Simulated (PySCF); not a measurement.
# FeF₄ (-2): ligand-field states

Wanted: ligand-field states for FeF₄ (-2).

Programs: PySCF 2.14.0, with routines of our own; each step states its level. All values are computed. Atoms count from 0.

## 1. The system as given

5 atoms, charge -2, states of the metal's open shell are computed; geometry from: model geometry, bond lengths from ionic radii.

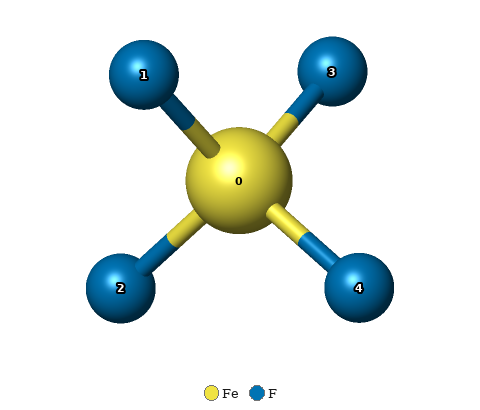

The starting geometry (iron yellow, fluorine blue); sticks join atoms by distance alone.

## 2. Ligand-field states: state-averaged CASSCF in water

What the job is given:

```
{"job": {"kind": "lf", "basis": {"metal": "x2c-TZVPall", "ligand": "x2c-SVPall"}, "nevpt": true, "solvent": "water"}, "charge": -2, "metal": "Fe", "open_shell": "d6"}
Fe     0.000000     0.000000     0.000000
F      1.131606     1.131606     1.131607
F     -1.131606    -1.131606     1.131607
F     -1.131606     1.131606    -1.131607
F      1.131606    -1.131606    -1.131607
```

Method: state-averaged CASSCF of the metal d shell, SC-NEVPT2 on the averaged canonical orbitals, state-interaction spin-orbit coupling.

Started as:

```sh
$ OMP_NUM_THREADS=1 python lf_run.py task.json out
```

The driver reads the jobs from task.json and runs them one after another.

Log:

```text
basis functions 104, electrons 64, active (6e, 5o)
stage 1: DIIS on the effective Fock matrix, level shift 0.30
cycle   1  E = -1662.9208313328  dE = -1.663e+03  max|g| = 4.170e+00
cycle   2  E = -1667.4398434148  dE = -4.519e+00  max|g| = 2.238e+00
cycle   3  E = -1668.7924891593  dE = -1.353e+00  max|g| = 1.655e+00
cycle   4  E = -1669.3560601497  dE = -5.636e-01  max|g| = 2.061e-01
cycle   5  E = -1669.3813643609  dE = -2.530e-02  max|g| = 6.303e-02
cycle   6  E = -1669.3870896134  dE = -5.725e-03  max|g| = 2.388e-02
cycle   7  E = -1669.3892123742  dE = -2.123e-03  max|g| = 1.357e-02
cycle   8  E = -1669.3894228452  dE = -2.105e-04  max|g| = 5.639e-03
cycle   9  E = -1669.3894907830  dE = -6.794e-05  max|g| = 3.179e-03
cycle  10  E = -1669.3895111573  dE = -2.037e-05  max|g| = 1.404e-03
cycle  11  E = -1669.3895143491  dE = -3.192e-06  max|g| = 6.442e-04
cycle  12  E = -1669.3895153066  dE = -9.574e-07  max|g| = 3.542e-04
cycle  13  E = -1669.3895154599  dE = -1.533e-07  max|g| = 1.991e-04
cycle  14  E = -1669.3895155091  dE = -4.919e-08  max|g| = 8.147e-05
cycle  15  E = -1669.3895155205  dE = -1.144e-08  max|g| = 7.429e-05
cycle  16  E = -1669.3895155258  dE = -5.237e-09  max|g| = 4.592e-05
cycle  17  E = -1669.3895155280  dE = -2.232e-09  max|g| = 3.090e-05
cycle  18  E = -1669.3895155286  dE = -5.948e-10  max|g| = 2.280e-05
cycle  19  E = -1669.3895155289  dE = -3.349e-10  max|g| = 1.602e-05
cycle  20  E = -1669.3895155291  dE = -1.546e-10  max|g| = 1.124e-05
cycle  21  E = -1669.3895155291  dE = -6.958e-11  max|g| = 8.331e-06
converged average energy = -1669.3895155291

 mult deg   label        CASSCF/cm-1   NEVPT2/cm-1
   5   2   5E                  0.0           0.0
   5   3   5T2              3454.8        4065.8
   3   3   3T1             20000.5       17979.2
   3   2   3E              21895.6       20770.5
   3   3   3T1             23222.8       20909.4
   3   3   3T2             23251.8       21833.8
   3   1   3A2             25519.5       22830.6
   3   3   3T1             25855.1       24526.9
   3   1   3A1             27266.3       24993.7
   3   3   3T2             26928.8       25169.0
   3   2   3E              28629.9       26683.0
   3   3   3T1             29013.3       27115.5
   3   3   3T1             30050.0       28288.4
   1   3   1T2             30940.4       28488.4
   1   2   1E              30872.0       28656.3
   3   3   3T2             31338.7       29832.7
   1   3   1T2             33198.8       30993.7
   1   1   1A2             32809.0       31185.1
   1   1   1A1             33598.8       31359.7
   1   3   1T1             33981.4       32071.9
   3   2   3E              36215.3       32654.2
   3   3   3T2             37617.0       34177.9
   1   2   1E              36725.5       34640.4
   1   3   1T2             35908.9       34710.2
   1   2   1E              42046.8       35929.4
   1   1   1A1             39369.3       37195.3
   1   3   1T1             39388.2       38203.5
   1   3   1T2             46038.6       40430.0
   1   1   1A1             44091.0       42108.2
   1   3   1T1             50886.1       45442.7
   1   3   1T2             51427.1       46046.6
   1   1   1A2             51729.7       46469.5
   3   3   3T1             59039.7       51685.6
   3   3   3T2             60469.5       53785.6
   3   1   3A2             60715.0       53902.2
   3   3   3T1             61687.6       54392.2
   1   1   1A1             65646.4       57838.5
   1   3   1T1             66650.2       58972.4
   1   2   1E              67519.3       60005.4
   1   3   1T2             70072.1       62979.2
   1   3   1T2             90284.6       79322.8
   1   2   1E              91890.3       81150.9
   1   1   1A1            117174.8      102123.2

spin-orbit levels / cm-1
      0.00  x1  5E 0.99
     16.41  x3  5E 0.99
     32.77  x2  5E 0.99
     53.16  x3  5E 1.00
     73.91  x1  5E 1.00
   3845.33  x3  5T2 1.00
   4049.07  x3  5T2 1.00
   4060.20  x2  5T2 0.99
   4330.76  x3  5T2 1.00
   4346.71  x3  5T2 0.99
   4365.05  x1  5T2 0.99
  17987.06  x1  3T1 0.99
  18006.24  x3  3T1 0.99
  18023.29  x3  3T1 0.99
  18031.21  x2  3T1 0.99
  20601.29  x3  3T1 0.96 3E 0.03
  20609.65  x2  3T1 0.99
  20812.87  x3  3E 0.99
  20815.68  x3  3E 0.96 3T1 0.03
  21373.42  x2  3T1 0.99
  21373.45  x1  3T1 0.99
  21723.98  x1  3T2 1.00
  21730.57  x1  3T1 0.98
  21789.31  x3  3T2 0.98
  21901.77  x1  3T2 0.98
  21901.79  x1  3T2 0.98
  21995.14  x1  3T2 0.99
  21995.17  x2  3T2 0.99
  22864.75  x3  3A2 0.97
```

It took 7.8 s on 1 thread of Intel Xeon Platinum 8488C, shared host; peak memory 0.27 GiB.

From this job:

```csv
quantity,value
spin-orbit constant ζ,400 cm⁻¹
```

Powder susceptibility:

```csv
T (K),χT (cm³ K/mol),μ(eff)
2,0.602,2.19
5,1.477,3.44
10,2.427,4.41
20,3.031,4.92
30,3.202,5.06
50,3.299,5.14
75,3.327,5.16
100,3.337,5.17
150,3.346,5.17
200,3.354,5.18
250,3.363,5.19
300,3.372,5.19
```

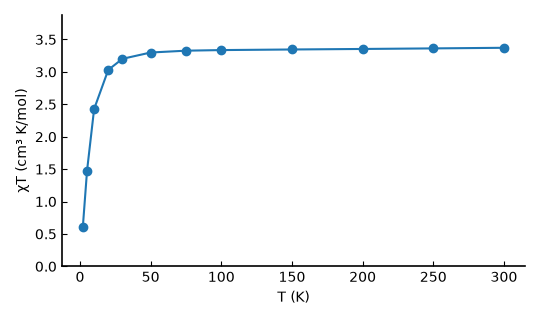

χT against temperature.

## 3. Ligand-field states: state-averaged CASSCF (angle to the S4 axis at 45°) in water

What the job is given:

```
{"job": {"kind": "lf", "basis": {"metal": "x2c-TZVPall", "ligand": "x2c-SVPall"}, "nevpt": true, "solvent": "water", "reuse": true}, "charge": -2, "metal": "Fe", "open_shell": "d6"}
Fe     0.000000     0.000000     0.000000
F      0.980000     0.980000     1.385929
F     -0.980000    -0.980000     1.385929
F     -0.980000     0.980000    -1.385929
F      0.980000    -0.980000    -1.385929
```

With the program's defaults for keys left out, this is: state-averaged CASSCF of the metal d shell, SC-NEVPT2 on the averaged canonical orbitals, state-interaction spin-orbit coupling.

Log:

```text
basis functions 104, electrons 64, active (6e, 5o)
start from the orbitals of the previous structure
stage 1: DIIS on the effective Fock matrix, level shift 0.30
cycle   1  E = -1668.5476249949  dE = -1.669e+03  max|g| = 1.833e+00
cycle   2  E = -1669.3027005760  dE = -7.551e-01  max|g| = 2.871e-01
cycle   3  E = -1669.3662234766  dE = -6.352e-02  max|g| = 7.574e-02
cycle   4  E = -1669.3738408795  dE = -7.617e-03  max|g| = 4.621e-02
cycle   5  E = -1669.3795945832  dE = -5.754e-03  max|g| = 2.505e-02
cycle   6  E = -1669.3803385706  dE = -7.440e-04  max|g| = 1.044e-02
cycle   7  E = -1669.3805861814  dE = -2.476e-04  max|g| = 6.111e-03
cycle   8  E = -1669.3806681922  dE = -8.201e-05  max|g| = 4.136e-03
cycle   9  E = -1669.3806897059  dE = -2.151e-05  max|g| = 2.693e-03
cycle  10  E = -1669.3806952333  dE = -5.527e-06  max|g| = 1.614e-03
cycle  11  E = -1669.3806978678  dE = -2.634e-06  max|g| = 9.895e-04
cycle  12  E = -1669.3806983648  dE = -4.969e-07  max|g| = 5.359e-04
cycle  13  E = -1669.3806985134  dE = -1.487e-07  max|g| = 3.081e-04
cycle  14  E = -1669.3806985658  dE = -5.238e-08  max|g| = 1.643e-04
cycle  15  E = -1669.3806985802  dE = -1.436e-08  max|g| = 8.842e-05
cycle  16  E = -1669.3806985852  dE = -4.979e-09  max|g| = 4.588e-05
cycle  17  E = -1669.3806985865  dE = -1.345e-09  max|g| = 2.438e-05
cycle  18  E = -1669.3806985868  dE = -2.435e-10  max|g| = 1.287e-05
cycle  19  E = -1669.3806985869  dE = -1.783e-10  max|g| = 6.647e-06
converged average energy = -1669.3806985869

 mult deg   label        CASSCF/cm-1   NEVPT2/cm-1
   5   1   5B1                 0.0           0.0
   5   1   5B2              1759.4        2040.5
   5   1   5A1              2624.6        2747.6
   5   2   5E               6382.3        7459.4
   3   2   3E              20265.4       17852.1
   3   2   3E              21948.0       19453.1
   3   1   3A2             22323.1       20942.3
   3   1   3B1             22569.7       21428.1
   3   1   3A1             23167.3       22093.8
   3   1   3A2             24183.4       22597.5
   3   1   3B2             23893.0       22981.9
   3   1   3A2             25758.5       23048.2
   3   1   3B1             26461.8       23827.1
   3   1   3B2             26487.4       24023.3
   3   2   3E              26683.0       25213.3
   3   1   3A1             28545.2       26401.8
   1   1   1A1             29856.3       26727.6
   3   1   3A1             29109.0       27117.4
   3   1   3A2             29253.8       27207.7
   3   2   3E              27929.2       27347.3
   3   2   3E              29791.7       27881.1
   3   2   3E              29222.1       27907.0
   1   2   1E              30952.4       28272.3
   3   1   3B1             30467.6       28452.1
   3   2   3E              31285.1       29478.6
   1   2   1E              32185.1       29508.3
   3   1   3B2             31800.0       29892.3
   1   1   1B1             32848.8       31087.0
   3   1   3A2             32266.7       31302.9
   3   2   3E              33042.2       31910.8
   1   1   1B2             34068.8       32226.5
   1   1   1A1             34403.8       32236.6
   1   1   1A2             34465.7       32425.2
   1   1   1B2             34729.5       33042.9
   1   1   1B1             34667.2       33075.6
   3   1   3A1             36736.8       33090.2
   1   1   1B2             35412.9       33355.8
   1   1   1B1             36951.5       34685.0
   1   1   1A1             37933.2       34975.6
   1   2   1E              37297.6       35902.1
   3   1   3B1             39246.3       36276.7
   3   2   3E              39421.3       36409.1
   3   1   3B2             39585.5       36508.9
   1   2   1E              38325.1       37572.4
   1   1   1A1             41175.8       38528.8
   1   1   1B1             44521.5       38696.5
   1   2   1E              40005.1       38809.9
   1   1   1A1             42617.3       38969.5
   1   1   1B2             46116.5       40427.7
   1   1   1A2             42057.4       41580.2
   1   2   1E              47414.2       42209.1
   1   1   1A1             45610.5       43608.5
   1   1   1A2             49986.3       44339.9
   1   2   1E              50307.1       44557.6
   1   1   1B1             52981.0       47616.7
   1   1   1B2             53363.0       47983.2
   1   2   1E              55036.7       50255.8
   3   1   3A2             58212.7       51190.3
   3   2   3E              58580.1       51547.1
   3   1   3A2             61399.4       53795.6

spin-orbit levels / cm-1
      0.00  x1  5B1 0.97 5B2 0.03
      0.07  x1  5B1 0.97 5B2 0.03
     56.99  x2  5B1 0.99
     76.62  x1  5B1 1.00
   2112.90  x1  5B2 1.00
   2131.55  x2  5B2 0.99
   2185.15  x1  5B2 0.96 5B1 0.03
   2185.77  x1  5B2 0.96 5B1 0.03
   2785.91  x1  5A1 0.99
   2793.93  x2  5A1 0.99
   2818.17  x1  5A1 1.00
   2818.52  x1  5A1 1.00
   7348.65  x2  5E 1.00
   7458.94  x1  5E 0.99
   7461.54  x1  5E 0.99
   7562.79  x2  5E 0.99
   7646.61  x1  5E 1.00
   7669.33  x1  5E 0.99
   7745.06  x2  5E 1.00
  17868.25  x1  3E 0.96 3E 0.04
  17877.66  x1  3E 0.98
  17885.95  x1  3E 0.96 3E 0.04
  17897.41  x1  3E 0.98
  17907.79  x2  3E 0.99
  19345.28  x1  3E 0.96 3E 0.04
  19363.30  x1  3E 0.96 3E 0.04
  19510.16  x2  3E 0.99
  19702.85  x1  3E 0.96
  19818.42  x1  3E 0.97
  20988.00  x2  3A2 0.98
```

Wall time 5.6 s (1 thread of Intel Xeon Platinum 8488C, shared host); peak memory 0.27 GiB.

From this job:

```csv
quantity,value
spin-orbit constant ζ,400 cm⁻¹
```

Powder susceptibility:

```csv
T (K),χT (cm³ K/mol),μ(eff)
2,2.815,4.74
20,3.239,5.09
100,3.543,5.32
300,3.568,5.34
```

## 4. Ligand-field states: state-averaged CASSCF (angle to the S4 axis at 50°) in water

What the job is given:

```
{"job": {"kind": "lf", "basis": {"metal": "x2c-TZVPall", "ligand": "x2c-SVPall"}, "nevpt": true, "solvent": "water", "reuse": true}, "charge": -2, "metal": "Fe", "open_shell": "d6"}
Fe     0.000000     0.000000     0.000000
F      1.061683     1.061683     1.259864
F     -1.061683    -1.061683     1.259864
F     -1.061683     1.061683    -1.259864
F      1.061683    -1.061683    -1.259864
```

With the program's defaults for keys left out, this is: state-averaged CASSCF of the metal d shell, SC-NEVPT2 on the averaged canonical orbitals, state-interaction spin-orbit coupling.

Log:

```text
basis functions 104, electrons 64, active (6e, 5o)
start from the orbitals of the previous structure
stage 1: DIIS on the effective Fock matrix, level shift 0.30
cycle   1  E = -1669.1555898946  dE = -1.669e+03  max|g| = 6.812e-01
cycle   2  E = -1669.3663427177  dE = -2.108e-01  max|g| = 1.585e-01
cycle   3  E = -1669.3840300826  dE = -1.769e-02  max|g| = 4.405e-02
cycle   4  E = -1669.3861959399  dE = -2.166e-03  max|g| = 2.073e-02
cycle   5  E = -1669.3876490925  dE = -1.453e-03  max|g| = 1.267e-02
cycle   6  E = -1669.3878481313  dE = -1.990e-04  max|g| = 6.431e-03
cycle   7  E = -1669.3879167237  dE = -6.859e-05  max|g| = 3.480e-03
cycle   8  E = -1669.3879319785  dE = -1.525e-05  max|g| = 2.063e-03
cycle   9  E = -1669.3879379135  dE = -5.935e-06  max|g| = 1.306e-03
cycle  10  E = -1669.3879391408  dE = -1.227e-06  max|g| = 8.135e-04
cycle  11  E = -1669.3879395001  dE = -3.593e-07  max|g| = 4.610e-04
cycle  12  E = -1669.3879396256  dE = -1.256e-07  max|g| = 2.615e-04
cycle  13  E = -1669.3879396544  dE = -2.878e-08  max|g| = 1.458e-04
cycle  14  E = -1669.3879396645  dE = -1.009e-08  max|g| = 8.010e-05
cycle  15  E = -1669.3879396690  dE = -4.459e-09  max|g| = 4.336e-05
cycle  16  E = -1669.3879396701  dE = -1.128e-09  max|g| = 2.271e-05
cycle  17  E = -1669.3879396704  dE = -2.881e-10  max|g| = 1.582e-05
cycle  18  E = -1669.3879396705  dE = -1.082e-10  max|g| = 1.055e-05
cycle  19  E = -1669.3879396705  dE = -5.389e-11  max|g| = 6.470e-06
converged average energy = -1669.3879396705

 mult deg   label        CASSCF/cm-1   NEVPT2/cm-1
   5   1   5B1                 0.0           0.0
   5   1   5A1              1361.6        1474.8
   5   1   5B2              2550.7        2984.2
   5   2   5E               4959.9        5795.0
   3   2   3E              20162.5       17977.0
   3   1   3A2             21412.1       19847.6
   3   2   3E              22598.1       20426.6
   3   1   3B1             22316.2       21195.9
   3   1   3A2             23800.0       21598.0
   3   1   3A1             22659.2       21612.6
   3   1   3B2             23783.2       22694.2
   3   1   3B1             26079.3       23444.5
   3   2   3E              25145.5       23623.5
   3   1   3A2             25655.5       23828.2
   3   1   3B2             26564.8       24410.6
   3   1   3A1             27921.8       25718.9
   3   2   3E              26946.6       25925.5
   3   2   3E              28215.5       26686.3
   3   1   3A1             28870.2       26951.5
   3   1   3A2             29132.3       27107.0
   3   1   3B1             29689.5       27745.2
   3   2   3E              29616.0       27823.7
   1   1   1A1             30504.3       27957.4
   1   2   1E              30999.7       28459.6
   3   2   3E              30675.7       28833.0
   3   1   3A2             31163.1       29826.3
   3   1   3B2             31734.6       30064.8
   1   1   1B1             32164.8       30230.1
   1   2   1E              32803.1       30472.6
   1   1   1B2             32674.2       30514.8
   3   2   3E              32128.2       30782.9
   1   1   1A1             34113.7       31929.2
   1   1   1B1             33591.7       32007.5
   1   1   1B2             34176.0       32115.6
   1   1   1A2             34273.2       32304.5
   3   1   3A1             36366.2       32725.5
   1   2   1E              35654.6       33989.2
   1   1   1B2             35418.6       34002.1
   3   1   3B1             37702.2       34460.6
   1   1   1B1             36832.2       34674.4
   3   1   3B2             38458.9       35173.0
   3   2   3E              38456.5       35181.2
   1   1   1A1             37790.2       35644.7
   1   2   1E              37177.9       36188.4
   1   1   1A1             42034.0       36712.6
   1   1   1B1             43524.3       37562.3
   1   1   1A1             40117.9       37714.0
   1   2   1E              39719.4       38514.4
   1   1   1A2             40790.6       39931.7
   1   1   1B2             46180.6       40517.6
   1   2   1E              46866.7       41439.0
   1   1   1A1             44861.5       42857.8
   1   1   1A2             50431.0       44885.8
   1   2   1E              50705.0       45129.9
   1   1   1B2             52445.8       47103.9
   1   1   1B1             52378.6       47122.3
   1   2   1E              53263.5       48202.0
   3   2   3E              58950.7       51753.6
   3   1   3A2             59292.6       52349.6
   3   1   3A2             60853.7       53141.1

spin-orbit levels / cm-1
      0.00  x1  5B1 0.98
      0.15  x1  5B1 0.98
     39.70  x2  5B1 0.99
     53.10  x1  5B1 1.00
   1488.56  x1  5A1 0.99
   1497.34  x2  5A1 0.99
   1523.33  x1  5A1 1.00
   1523.85  x1  5A1 1.00
   3025.52  x1  5B2 0.99
   3039.83  x2  5B2 0.99
   3082.28  x1  5B2 0.98
   3082.59  x1  5B2 0.98
   5669.96  x2  5E 1.00
   5778.52  x1  5E 0.99
   5788.48  x1  5E 0.99
   5885.37  x2  5E 0.99
   5964.71  x1  5E 1.00
   5991.19  x1  5E 0.99
   6060.43  x2  5E 1.00
  17989.88  x1  3E 0.98
  17992.30  x1  3E 0.98
  18009.25  x2  3E 0.99
  18012.19  x1  3E 0.98
  18012.37  x1  3E 0.99
  19879.38  x2  3A2 0.99
  19902.46  x1  3A2 0.99
  20252.74  x1  3E 0.98
  20269.83  x1  3E 0.98
  20425.85  x2  3E 0.95 3A2 0.04
  20583.18  x1  3E 0.88 3A2 0.10
```

It took 5.3 s on 1 thread of Intel Xeon Platinum 8488C, shared host; peak memory 0.27 GiB.

In short:

```csv
quantity,value
spin-orbit constant ζ,400 cm⁻¹
```

Powder susceptibility:

```csv
T (K),χT (cm³ K/mol),μ(eff)
2,2.597,4.56
20,3.149,5.02
100,3.390,5.21
300,3.425,5.23
```

[end of part 1 of 3]
